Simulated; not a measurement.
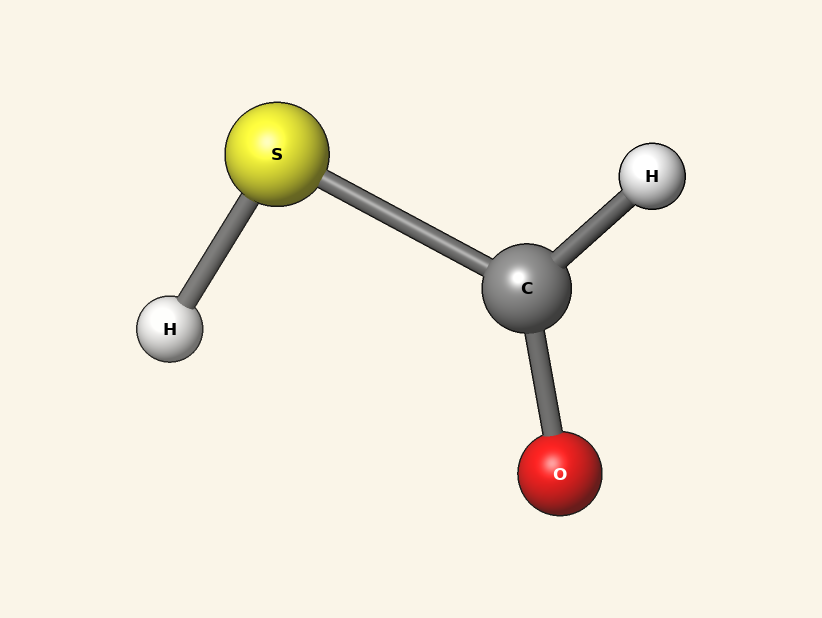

Ball-and-stick drawing of a structure. Every bond is drawn as one stick, whatever its order.

The geometry was computed by an optimisation with PBE0-D4/def2-TZVP.

What does the picture show?

It has 5 atoms: 1 carbon, 2 hydrogen, 1 oxygen and 1 sulfur (CH2OS). The point group is Cs. All atoms lie on one plane. Coordination: 1 S bent; 1 C trigonal planar.

More results for the same structure follow; atom numbers are the same in all pictures, views and colours differ.

**Geometry**

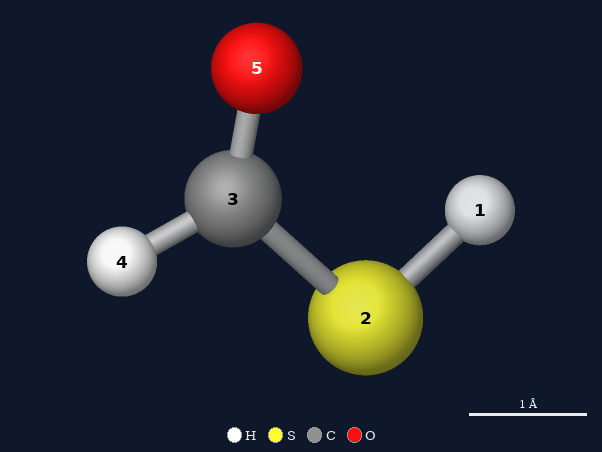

The atoms are numbered.

Give these bond angles: H1–S2–C3, S2–C3–H4, S2–C3–O5, H4–C3–O5.

```csv
angle,degrees
H1–S2–C3,94.7
S2–C3–H4,110.4
S2–C3–O5,126.1
H4–C3–O5,123.5
```

**Thermal motion**

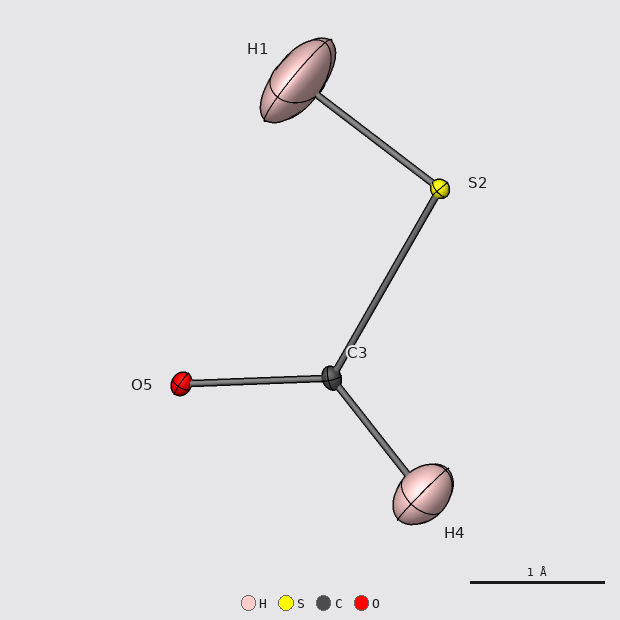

Displacement ellipsoids at the 50 % level, enlarged 1.5 times, from the internal vibrations of the free molecule (harmonic, no overall translation or rotation; no half-axis is drawn under 0.075 Å). Vibrations computed with RKS PBE0-D4/def2-TZVP. Temperature: 400 K.

List U_eq and the three principal root-mean-square amplitudes for each kind of atom.

```
atom  U_eq (Å²)   rms amplitudes (Å)
  H1     0.0251  0.078, 0.161, 0.208
  S2    0.00026  0.008, 0.010, 0.025
  C3     0.0012  0.032, 0.032, 0.041
  H4     0.0116  0.081, 0.116, 0.121
  O5    0.00079  0.016, 0.016, 0.043
```

**Charges**

The questions are on Mulliken charges. Method: RKS PBE0-D4/def2-TZVP.

Give the Mulliken charges atom by atom.

```json
{"atom": "H1", "value (e)": "0.18"}
{"atom": "S2", "value (e)": "−0.14"}
{"atom": "C3", "value (e)": "0.11"}
{"atom": "H4", "value (e)": "0.11"}
{"atom": "O5", "value (e)": "−0.26"}
```

**Electronic properties**

Properties computed with RKS PBE0-D4/def2-TZVPP.

Predict the main results.

- HOMO energy (Kohn–Sham orbital): −7.99 eV
- LUMO energy (Kohn–Sham orbital): −1.04 eV
- HOMO–LUMO gap: 6.95 eV

Mulliken values depend strongly on the basis set and can even reverse the polarity of a bond.

Wall time of the runs with 5 atoms in the input: PBE0-D4/def2-TZVPP, 0.45 s; PBE0-D4/def2-TZVP relaxation, 3.9 s; PBE0-D4/def2-TZVP vibrational analysis, 11 s. They ran on 2 threads of AMD EPYC 9R45. Launch command: `dft run in.yaml --threads 2 --pin off --events-out ev --progress --plain --max-ram 4352MiB`. This isn't a like-for-like benchmark. The hosts were shared, so the times are rough. The program was a development build.
